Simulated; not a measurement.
# Simulated STM of honeycomb InSb on Pd(111)

Aim: Tersoff-Hamann images and vacuum spectra of honeycomb InSb on Pd(111).

Main program and level: unnamed code; plane-wave DFT, PBE-D3(BJ), built-in PAW, in the first sound run; inputs show where later runs differ.

## Step 1: Starting point

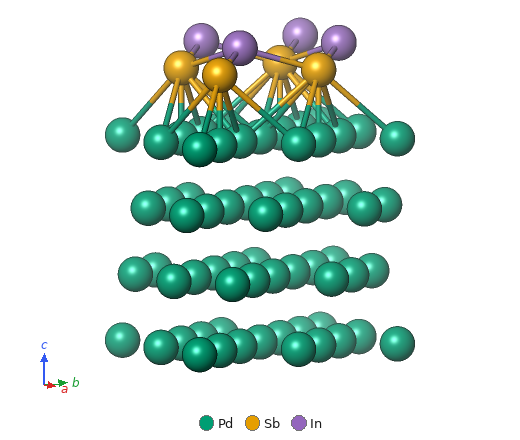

The cell as given, from the side, with the c axis up (palladium teal, antimony orange, indium purple). 2×2×1 cells are drawn. Bonds to atoms that aren't drawn are left out. Some periodic images of atoms are drawn too.

The cell holds 14 atoms: 12 Pd, 1 Sb and 1 In. Its edges and angles: a = 4.650 Å, b = 4.650 Å, c = 26.788 Å, α = 90.0°, β = 90.0°, γ = 120.0°. Vacuum lies along c.

## Step 2: Relaxing the slab

The structure is relaxed first, because levels and dipoles at a surface follow the positions of the outer atoms.

input.yaml reads:

```yaml
crystal:
  lattice:
    - [4.65, 0.0, 0.0]
    - [-2.325, 4.0270181276, 0.0]
    - [0.0, 0.0, 26.7876776414]
  atoms:
    - { symbol: Pd, position: [0.0, 0.0, 0.3173100749] }
    - { symbol: Pd, position: [0.33333333, 0.66666667, 0.3173100749] }
    - { symbol: Pd, position: [0.66666667, 0.33333333, 0.3173100749] }
    - { symbol: Pd, position: [0.0, 0.33333333, 0.4011505846] }
    - { symbol: Pd, position: [0.33333333, 0.0, 0.4011505846] }
    - { symbol: Pd, position: [0.66666667, 0.66666667, 0.4011505846] }
    - { symbol: Pd, position: [0.0, 0.66666667, 0.4849910943] }
    - { symbol: Pd, position: [0.33333333, 0.33333333, 0.4849910943] }
    - { symbol: Pd, position: [0.66666667, 0.0, 0.4849910943] }
    - { symbol: Pd, position: [0.0, 0.0, 0.568831604] }
    - { symbol: Pd, position: [0.33333333, 0.66666667, 0.568831604] }
    - { symbol: Pd, position: [0.66666667, 0.33333333, 0.568831604] }
    - { symbol: Sb, position: [0.66666667, 0.33333333, 0.6546919773] }
    - { symbol: In, position: [0.33333333, 0.66666667, 0.6826899251] }
kpoints:
  mp_grid: { grid: [7, 7, 1] }
hamiltonian:
  xc: pbe
  dispersion: d3bj
scf:
  occupations: { method: fermi_dirac, width: 0.1 }
  convergence: { dr2_threshold: 1.0e-08 }
efield:
  axis: 3
  dipole_correction: true
  ramp_position: 0.97
  ramp_width: 0.06
relax:
  f_tol: 0.015
  max_steps: 90
  constraints: [{ sites: [0, 1, 2, 3, 4, 5] }]
output:
  write_potential: true
  write_density: true
  volumetric_format: npy
```

Command:

```console
$ dft run input.yaml --threads 4 --pin off --max-ram 12288MiB --backend cpu --events-out ev --progress --plain --runs-dir out
```

Numbers of over 12 decimals in the logs are rounded to 6 here.

Log:

```text
Engine: dft, aarch64-unknown-linux-gnu
Pseudopotentials: kind: paw
Pseudopotential: Pd, paw, valence charge 18, recommended cutoff 420 eV (normal), Pd.paw
Pseudopotential: Sb, paw, valence charge 15, recommended cutoff 420 eV (normal), Sb.paw
Pseudopotential: In, paw, valence charge 13, recommended cutoff 420 eV (normal), In.paw
Functional definition: PBE
  parameter kappa = 0.804
  parameter beta = 0.066725
  exchange = pbe_x(kappa = kappa, mu = beta*pi^2/3)
  correlation = pbe_c(beta = beta)
Crystal: 14 atoms, lattice volume = 501.616 Å³
Basis set: ecut = 420 eV, 9863 PW (Γ), exchange–correlation on 64×64×360 points (8 copies of the dense FFT grid, shifted against one another)
Bands: 147, of which v1, the nominal top of the filled ones, is band 122 counted from 1 (121 counted from 0)
Symmetry: 3 space group operations
Space group: P3 (ITA 143), of the structure as read, at distance tolerance 7.9e-5 Å
k-points: 9 of 49 (time reversal used)
Non-local potential: Pd, projectors of the file, l = 0: 2, l = 1: 2, l = 2: 2, l = 3: 1
Non-local potential: Sb, projectors of the file, l = 0: 2, l = 1: 2, l = 2: 2, l = 3: 2
Non-local potential: In, projectors of the file, l = 0: 2, l = 1: 2, l = 2: 2, l = 3: 2
PAW form: soft (Blöchl's): semilocal exchange-correlation on the pseudo side does not see the compensation charge
PAW one-centre angular grid: Pd, 590 points (default); XC on 64 Gauss nodes
PAW one-centre angular grid: Sb, 590 points (default); XC on 64 Gauss nodes
PAW one-centre angular grid: In, 590 points (default); XC on 64 Gauss nodes
Initial density: superposition of atomic densities (neutral atoms: chi_scale 0, normalization atom), corrected by the library's trained network
Initial wavefunctions: pseudopotential atomic-orbital guess
Functional: x = pbe(κ = 0.804, μ = 0.219515), c = pbe(β = 0.066725)
SCF iter   1: F=—  HF=-95761.528952 eV  |F-HF|=—  |Δ(HF+E_count)|=         —  Δρ=8.09e-3  dr2=4.76e0  ethr=1.77e-3  p=0.173 e·Å  D=6.24e-2 V/Å  ΔV_dip=-1.67 eV  dr2_dipole=1.07e0  V_vac-E_F(+/−)=3.26/4.94 eV  ⟨swp⟩=7.3  Hψ=5732  notcnv=0  defer=60
efield: sawtooth ramp at fractional position 0.9700 (set: `efield.ramp_position`, or a place that a band, a saddle search or an elastic batch's reference lends), width 0.0600; the density the first Hamiltonian is built on has a dipole p = 0.173 e·Å; the dipole correction subtracts the counter field D = 6.24e-2 V/Å, which shifts the + side's vacuum level by -1.67 eV against the − side's; the planar-averaged density in the ramp window peaks in size at 3.0e-5 e/Å³
preconditioner: auto → LDOS  [metal: Δε(μ)=0.048 eV  Ē_g=9.604 eV  σ=0.100 eV  W_gap=0.12  n_scr=110 (ndim 8)  ℏωp=20.2 eV  f_vac=0.528  D(μ)=20.63/eV (n_scr^D=154)  β→1.0]
SCF iter   2: F=—  HF=-95761.431916 eV  |F-HF|=—  |Δ(HF+E_count)|=   9.70e-2  Δρ=5.40e-3  dr2=2.53e-1  ethr=1.77e-3  p=0.150 e·Å  D=5.42e-2 V/Å  ΔV_dip=-1.45 eV  dr2_dipole=5.13e-2  V_vac-E_F(+/−)=3.81/5.26 eV  ⟨swp⟩=2.0  Hψ=1590  notcnv=0  defer=96
SCF iter   3: F=—  HF=-95761.406295 eV  |F-HF|=—  |Δ(HF+E_count)|=   2.56e-2  Δρ=1.82e-3  dr2=1.32e-1  ethr=1.04e-4  p=0.145 e·Å  D=5.25e-2 V/Å  ΔV_dip=-1.41 eV  dr2_dipole=2.69e-4  V_vac-E_F(+/−)=3.77/5.18 eV  ⟨swp⟩=2.0  Hψ=1902  notcnv=0  defer=97
SCF iter   4: F=—  HF=-95761.401094 eV  |F-HF|=—  |Δ(HF+E_count)|=   5.20e-3  Δρ=1.38e-3  dr2=3.10e-2  ethr=5.39e-5  p=0.151 e·Å  D=5.44e-2 V/Å  ΔV_dip=-1.46 eV  dr2_dipole=1.07e-4  V_vac-E_F(+/−)=3.77/5.23 eV  ⟨swp⟩=2.0  Hψ=1734  notcnv=0  defer=97
SCF iter   5: F=—  HF=-95761.400186 eV  |F-HF|=—  |Δ(HF+E_count)|=   9.08e-4  Δρ=5.02e-4  dr2=4.44e-3  ethr=1.27e-5  p=0.150 e·Å  D=5.41e-2 V/Å  ΔV_dip=-1.45 eV  dr2_dipole=3.77e-4  V_vac-E_F(+/−)=3.79/5.24 eV  ⟨swp⟩=2.0  Hψ=1724  notcnv=0  defer=97
SCF iter   6: F=—  HF=-95761.399974 eV  |F-HF|=—  |Δ(HF+E_count)|=   2.12e-4  Δρ=1.87e-4  dr2=4.63e-4  ethr=1.82e-6  p=0.151 e·Å  D=5.43e-2 V/Å  ΔV_dip=-1.46 eV  dr2_dipole=5.08e-5  V_vac-E_F(+/−)=3.79/5.25 eV  ⟨swp⟩=2.0  Hψ=1722  notcnv=0  defer=97
SCF iter   7: F=—  HF=-95761.399974 eV  |F-HF|=—  |Δ(HF+E_count)|=  3.35e-10  Δρ=9.39e-5  dr2=1.21e-4  ethr=1.90e-7  p=0.151 e·Å  D=5.44e-2 V/Å  ΔV_dip=-1.46 eV  dr2_dipole=1.37e-6  V_vac-E_F(+/−)=3.79/5.25 eV  ⟨swp⟩=2.0  Hψ=1782  notcnv=0  defer=97
SCF iter   8: F=—  HF=-95761.399989 eV  |F-HF|=—  |Δ(HF+E_count)|=   1.43e-5  Δρ=4.33e-5  dr2=2.57e-5  ethr=4.97e-8  p=0.151 e·Å  D=5.44e-2 V/Å  ΔV_dip=-1.46 eV  dr2_dipole=2.62e-7  V_vac-E_F(+/−)=3.79/5.25 eV  ⟨swp⟩=1.3  Hψ=1293  notcnv=0  defer=97
SCF iter   9: F=—  HF=-95761.399963 eV  |F-HF|=—  |Δ(HF+E_count)|=   2.54e-5  Δρ=1.66e-5  dr2=3.24e-6  ethr=1.05e-8  p=0.151 e·Å  D=5.43e-2 V/Å  ΔV_dip=-1.46 eV  dr2_dipole=8.46e-8  V_vac-E_F(+/−)=3.79/5.25 eV  ⟨swp⟩=1.8  Hψ=1508  notcnv=0  defer=97
SCF iter  10: F=—  HF=-95761.400388 eV  |F-HF|=—  |Δ(HF+E_count)|=   4.25e-4  Δρ=3.92e-6  dr2=3.70e-7  ethr=1.33e-9  p=0.151 e·Å  D=5.43e-2 V/Å  ΔV_dip=-1.46 eV  dr2_dipole=1.28e-8  V_vac-E_F(+/−)=3.79/5.25 eV  ⟨swp⟩=2.0  Hψ=1732  notcnv=0  defer=95
SCF iter  11: F=—  HF=-95761.400388 eV  |F-HF|=—  |Δ(HF+E_count)|=   1.43e-7  Δρ=1.55e-6  dr2=4.42e-8  ethr=1.51e-10  p=0.151 e·Å  D=5.43e-2 V/Å  ΔV_dip=-1.46 eV  dr2_dipole=4.96e-9  V_vac-E_F(+/−)=3.79/5.25 eV  ⟨swp⟩=1.9  Hψ=1574  notcnv=0  defer=95
SCF iter  12: F=-95761.400388 eV  HF=-95761.400388 eV  |F-HF|=1.50e-8  |Δ(HF+E_count)|=   3.31e-8  Δρ=7.10e-7  dr2=9.11e-9  ethr=4.10e-12  p=0.151 e·Å  D=5.43e-2 V/Å  ΔV_dip=-1.46 eV  dr2_dipole=1.50e-9  V_vac-E_F(+/−)=3.79/5.25 eV  ⟨swp⟩=9.1  Hψ=8413  notcnv=0
SCF 1 converged in 12 iterations: F = -95761.400388 eV  dr2 = 9.11e-9
  greatest PAW one-centre occupation: 0.999 electrons in one spin orbital (limit 2), on the Pd atom at site 11 (counted from 0), in its partial waves of l = 0
relax step   1: F+E_penalty+E_count = -95761.40038825 eV  Δ(F+E_penalty+E_count) = +0.000e0 eV  max|allowed force component| = 3.059e0 eV/Å  Δτ_max = 0.0000 Å  (12 SCF iters, accepted)
Initial density: handed on by an earlier stage of this run
Initial wavefunctions: those handed on with the density
iter 1 solved again at ethr=1.17e-4 eV; its pass at ethr=3.10e-3 eV (dr2=2.85e-1 eV) is discarded
SCF iter   1: F=—  HF=-95761.864815 eV  |F-HF|=—  |Δ(HF+E_count)|=         —  Δρ=7.65e-3  dr2=2.73e-1  ethr=1.17e-4  p=0.151 e·Å  D=5.43e-2 V/Å  ΔV_dip=-1.46 eV  dr2_dipole=6.91e-3  V_vac-E_F(+/−)=3.80/5.25 eV  ⟨swp⟩=1.4  Hψ=5264  notcnv=0  defer=94
[...]
SCF iter   1: F=—  HF=-95761.962911 eV  |F-HF|=—  |Δ(HF+E_count)|=         —  Δρ=3.82e-3  dr2=7.91e-2  ethr=3.45e-4  p=0.118 e·Å  D=4.25e-2 V/Å  ΔV_dip=-1.14 eV  dr2_dipole=6.56e-3  V_vac-E_F(+/−)=4.12/5.25 eV  ⟨swp⟩=4.6  Hψ=3316  notcnv=0  defer=102
efield: sawtooth ramp at fractional position 0.9700 (set: `efield.ramp_position`, or a place that a band, a saddle search or an elastic batch's reference lends), width 0.0600; the density the first Hamiltonian is built on has a dipole p = 0.118 e·Å; the dipole correction subtracts the counter field D = 4.25e-2 V/Å, which shifts the + side's vacuum level by -1.14 eV against the − side's; the planar-averaged density in the ramp window peaks in size at 3.3e-6 e/Å³
preconditioner: auto → LDOS  [metal: Δε(μ)=0.041 eV  Ē_g=9.706 eV  σ=0.100 eV  W_gap=0.10  n_scr=110 (ndim 8)  ℏωp=20.2 eV  f_vac=0.523  D(μ)=20.48/eV (n_scr^D=154)  β→1.0]
SCF iter   2: F=—  HF=-95761.961188 eV  |F-HF|=—  |Δ(HF+E_count)|=   1.72e-3  Δρ=2.37e-3  dr2=3.76e-2  ethr=3.24e-5  p=0.110 e·Å  D=3.97e-2 V/Å  ΔV_dip=-1.06 eV  dr2_dipole=1.12e-3  V_vac-E_F(+/−)=4.20/5.26 eV  ⟨swp⟩=2.4  Hψ=2586  notcnv=0  defer=102
SCF iter   3: F=—  HF=-95761.950689 eV  |F-HF|=—  |Δ(HF+E_count)|=   1.05e-2  Δρ=6.14e-4  dr2=5.81e-3  ethr=1.54e-5  p=0.112 e·Å  D=4.04e-2 V/Å  ΔV_dip=-1.08 eV  dr2_dipole=3.08e-4  V_vac-E_F(+/−)=4.17/5.25 eV  ⟨swp⟩=2.4  Hψ=2228  notcnv=0  defer=102
SCF iter   4: F=—  HF=-95761.949851 eV  |F-HF|=—  |Δ(HF+E_count)|=   8.38e-4  Δρ=2.54e-4  dr2=5.09e-4  ethr=2.38e-6  p=0.112 e·Å  D=4.05e-2 V/Å  ΔV_dip=-1.08 eV  dr2_dipole=2.91e-5  V_vac-E_F(+/−)=4.17/5.25 eV  ⟨swp⟩=2.6  Hψ=1916  notcnv=0  defer=102
SCF iter   5: F=—  HF=-95761.949809 eV  |F-HF|=—  |Δ(HF+E_count)|=   4.21e-5  Δρ=8.79e-5  dr2=1.33e-4  ethr=2.09e-7  p=0.112 e·Å  D=4.04e-2 V/Å  ΔV_dip=-1.08 eV  dr2_dipole=3.20e-7  V_vac-E_F(+/−)=4.17/5.26 eV  ⟨swp⟩=2.0  Hψ=1920  notcnv=0  defer=102
SCF iter   6: F=—  HF=-95761.949805 eV  |F-HF|=—  |Δ(HF+E_count)|=   4.07e-6  Δρ=4.49e-5  dr2=2.27e-5  ethr=5.47e-8  p=0.112 e·Å  D=4.04e-2 V/Å  ΔV_dip=-1.08 eV  dr2_dipole=2.08e-7  V_vac-E_F(+/−)=4.17/5.25 eV  ⟨swp⟩=2.3  Hψ=1709  notcnv=0  defer=102
SCF iter   7: F=—  HF=-95761.949752 eV  |F-HF|=—  |Δ(HF+E_count)|=   5.29e-5  Δρ=1.76e-5  dr2=5.30e-6  ethr=9.32e-9  p=0.112 e·Å  D=4.04e-2 V/Å  ΔV_dip=-1.08 eV  dr2_dipole=5.72e-7  V_vac-E_F(+/−)=4.17/5.26 eV  ⟨swp⟩=2.1  Hψ=1736  notcnv=0  defer=102
SCF iter   8: F=—  HF=-95761.950161 eV  |F-HF|=—  |Δ(HF+E_count)|=   4.08e-4  Δρ=8.42e-6  dr2=9.45e-7  ethr=2.17e-9  p=0.112 e·Å  D=4.04e-2 V/Å  ΔV_dip=-1.08 eV  dr2_dipole=1.46e-7  V_vac-E_F(+/−)=4.17/5.26 eV  ⟨swp⟩=1.6  Hψ=1458  notcnv=0  defer=102
SCF iter   9: F=—  HF=-95761.950161 eV  |F-HF|=—  |Δ(HF+E_count)|=   2.89e-7  Δρ=3.68e-6  dr2=1.52e-7  ethr=3.87e-10  p=0.112 e·Å  D=4.04e-2 V/Å  ΔV_dip=-1.08 eV  dr2_dipole=4.86e-9  V_vac-E_F(+/−)=4.17/5.26 eV  ⟨swp⟩=1.7  Hψ=1500  notcnv=0  defer=102
SCF iter  10: F=—  HF=-95761.950161 eV  |F-HF|=—  |Δ(HF+E_count)|=   7.74e-8  Δρ=1.58e-6  dr2=3.31e-8  ethr=6.22e-11  p=0.112 e·Å  D=4.04e-2 V/Å  ΔV_dip=-1.08 eV  dr2_dipole=1.13e-10  V_vac-E_F(+/−)=4.17/5.26 eV  ⟨swp⟩=1.9  Hψ=1603  notcnv=0  defer=102
SCF iter  11: F=-95761.950161 eV  HF=-95761.950161 eV  |F-HF|=7.77e-9  |Δ(HF+E_count)|=   3.44e-8  Δρ=6.32e-7  dr2=5.70e-9  ethr=4.10e-12  p=0.112 e·Å  D=4.04e-2 V/Å  ΔV_dip=-1.08 eV  dr2_dipole=3.44e-10  V_vac-E_F(+/−)=4.17/5.26 eV  ⟨swp⟩=8.9  Hψ=8194  notcnv=0
SCF 12 converged in 11 iterations: F = -95761.950161 eV  dr2 = 5.70e-9
relax step  12: F+E_penalty+E_count = -95761.95016116 eV  Δ(F+E_penalty+E_count) = -3.130e-3 eV  max|allowed force component| = 3.256e-3 eV/Å  Δτ_max = 0.0380 Å  (11 SCF iters, accepted)
NSCF: frozen V_eff on 9 k-points
the band table was solved once a step of the walk had ended and its energy, with any forces and stress, was formed, with the checks that follow a solve (6744 applications of the Hamiltonian). They found nothing against the state; the energy, forces and stress were not computed again (output.eigenvalues in the input reference)
SCF converged after 11 iterations
Free energy (F): -95761.950161 eV
Harris-Foulkes:  -95761.950161 eV  (|F-HF|=7.77e-9)
Internal energy: -95761.288017 eV  (E = F + TS)
E sigma→0 (E₀):  -95761.619089 eV
Entropy (-TS):   -0.662145 eV (-47.296 meV/atom)
Fermi energy:    5.581968 eV
Dipole field:    D = 0.040354 V/Å  (p = 0.111867 e·Å, saw-weighted, corrected)
Work function:   Φ+ = 4.1741 eV   Φ− = 5.2550 eV
Levels:          The Fermi level and band energies are counted from a zero that moves with the ramp; work functions are not
--- Per-component energies (eV) ---
  E_band       = -5022.769577
  E_kinetic    = 6629.098213
  E_local      = -481043.429418  (includes V_loc(G=0)·N_el)
  E_nonlocal   = 3337.627495
  E_hartree    = 236771.515832
  E_xc         = -2380.985850
  E_vxc        = -2739.170813  (∫ρ·V_xc dr)
  E_paw        = -53736.852784  (= ΣΔE_a)
  E_vpaw       = -4757.414009  (= ΣTr[D̂ρ^β])
  E_aug_tail   = 0.002621  (compensation charges beyond the density's cutoff)
  E_efield     = 0.002257  (sawtooth field / dipole correction)
  E_vefield    = 7.494929  (∫n·V_field dr)
  E_ewald      = 194669.138208
  E_disp       = -7.404592  (pairwise vdW)
  E_smearing   = -0.662145  (= −TS)
  E_closure    = -0.000000  (closes the sum)
  Σ components = -95761.950161   (vs F -95761.950161, Δ=0.00e0)
--- Forces (eV/Å), atoms counted from 1 ---
  atom   1  Pd     0.00000000     0.00000000    -0.46278449
  atom   2  Pd    -0.00000000    -0.00000000    -0.44910626
  atom   3  Pd     0.00000000     0.00000000    -0.47999529
  atom   4  Pd     0.00984096     0.00582679     0.46458089
  atom   5  Pd     0.00012567    -0.01143591     0.46458089
  atom   6  Pd    -0.00996662     0.00560913     0.46458089
  atom   7  Pd    -0.00051444     0.00071899     0.00000540
  atom   8  Pd    -0.00036544    -0.00080501     0.00000540
  atom   9  Pd     0.00087988     0.00008603     0.00000540
  atom  10  Pd     0.00000000     0.00000000     0.00033208
  atom  11  Pd     0.00000000    -0.00000000    -0.00086438
  atom  12  Pd     0.00000000    -0.00000000    -0.00325626
  atom  13  Sb    -0.00000000     0.00000000    -0.00059865
  atom  14  In     0.00000000    -0.00000000     0.00254147
  max |Σ_I F_I| component: 2.71e-5 eV/Å
--- Band table (eV; the first three rows and the last of 9) ---
  k-point 0: bands = [... 118 lower, 5.1897, 5.2333, 5.2333, 5.3475, 5.3475, 5.4369, 5.4369, 5.9276, ... 21 higher]
  k-point 1: bands = [... 118 lower, 5.1648, 5.2424, 5.3356, 5.3826, 5.4736, 5.5902, 5.6183, 6.9406, ... 21 higher]
  k-point 2: bands = [... 118 lower, 5.2919, 5.3164, 5.3989, 5.4916, 5.6220, 5.7454, 6.2667, 7.1403, ... 21 higher]
  k-point 8: bands = [... 118 lower, 5.2272, 5.2395, 5.4286, 5.4450, 5.4846, 5.6138, 5.6893, 5.7811, ... 21 higher]
--- Relaxed structure (12 steps of the walk, 11 accepted, 0 SCFs on fresh bases) ---
  F+E_penalty+E_count = -95761.95016116 eV   max|allowed force component| = 3.256e-3 eV/Å
  atoms:
    - { symbol: Pd, position: [0.0, 0.0, 0.3173100749] }
    - { symbol: Pd, position: [0.333333, 0.666667, 0.3173100749] }
    - { symbol: Pd, position: [0.666667, 0.333333, 0.3173100749] }
    - { symbol: Pd, position: [0.0, 0.33333333, 0.4011505846] }
    - { symbol: Pd, position: [0.33333333, 0.0, 0.4011505846] }
    - { symbol: Pd, position: [0.66666667, 0.66666667, 0.4011505846] }
    - { symbol: Pd, position: [-0.00666258, 0.666357, 0.487252] }
    - { symbol: Pd, position: [0.333643, 0.326981, 0.487252] }
    - { symbol: Pd, position: [0.673019, 0.00666258, 0.487252] }
    - { symbol: Pd, position: [0, 0, 0.578605] }
    - { symbol: Pd, position: [0.333333, 0.666667, 0.567105] }
    - { symbol: Pd, position: [0.666667, 0.333333, 0.582021] }
    - { symbol: Sb, position: [0.666667, 0.333333, 0.683374] }
    - { symbol: In, position: [0.333333, 0.666667, 0.662511] }
```

It took 3.8 min on 4 threads of Arm Neoverse V2, shared host; peak memory 1.8 GiB.

The steps of the relaxation:

```csv
step,energy less that of the first step (eV),largest force component (eV/Å)
1,0.0000,3.0590
2,-0.4102,0.3077
3,-0.4511,0.2550
4,-0.4589,0.0424
5,-0.4630,0.0477
6,-0.4700,0.1044
7,-0.4808,0.1457
8,-0.5221,0.2439
9,-0.5348,0.4148
10,-0.5466,0.1680
11,-0.5240,0.6083
12,-0.5498,0.0033
```

Relaxation step 11 was tried and not accepted.

Forces are held to the 3 operations that the run works with; a distortion that breaks them can't arise in this run.

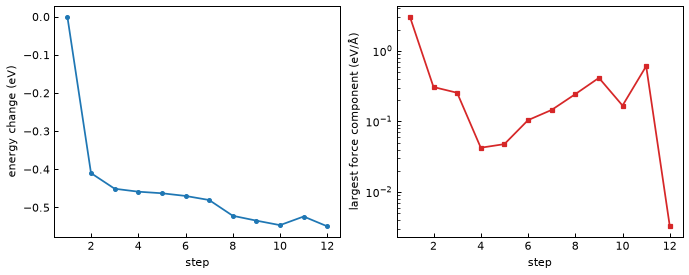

Energy and largest force along the relaxation.

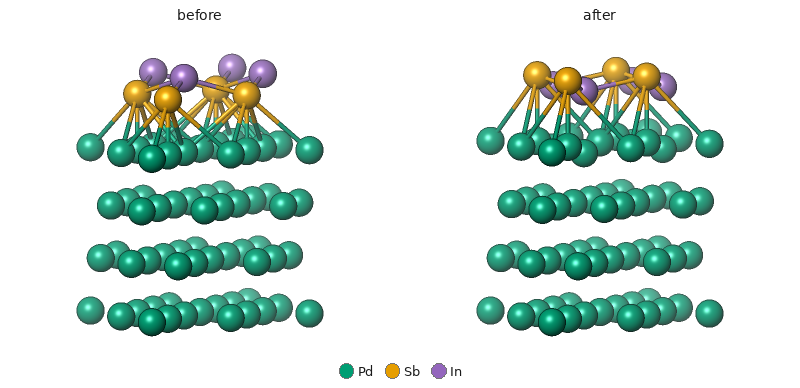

The structure before and after the relaxation, drawn at the same scale. Bonds to atoms that aren't drawn are left out.

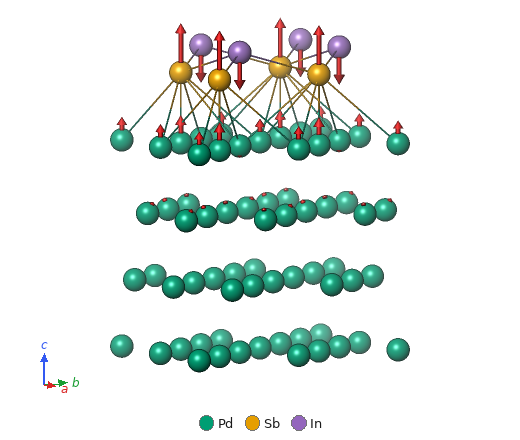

Displacements in the relaxation, exaggerated; the longest in the cell stands for 0.77 Å. Bonds to atoms that aren't drawn are left out. 2×2×1 cells are drawn. Some periodic images of atoms are drawn too.

The atoms that moved most (Å):

```csv
atom,dx,dy,dz,length
Sb13,0.000,0.000,0.768,0.768
In14,0.000,0.000,-0.541,0.541
Pd12,0.000,0.000,0.353,0.353
Pd10,0.000,0.000,0.262,0.262
Pd7,-0.030,-0.001,0.061,0.068
Pd8,0.016,-0.026,0.061,0.068
Pd9,0.014,0.027,0.061,0.068
Pd11,0.000,0.000,-0.046,0.046
```

This step gave:

* energy at zero smearing: -95761.6191 eV
* work function, upper face: 4.174 eV
* work function, lower face: 5.255 eV
* dipole along the normal: 0.1119 e·Å
* step between the vacuum levels: -1.081 eV

The relaxation took 12 steps and lowered the energy by 0.55 eV; the largest force on the free atoms ends at 0.0033 eV/Å.

The work function of the upper face is 4.17 eV.

[end of part 1 of 3]

[Logs are printed without paths, hosts, clocks, repeated set-up lines and the standing remarks that a program may print on its own settings, such as how far it seeks lower states.]

[Hosts, paths, dates, database ids (printed as entryN), source tags and the programs' standing remarks are cut or masked in the printed files.]
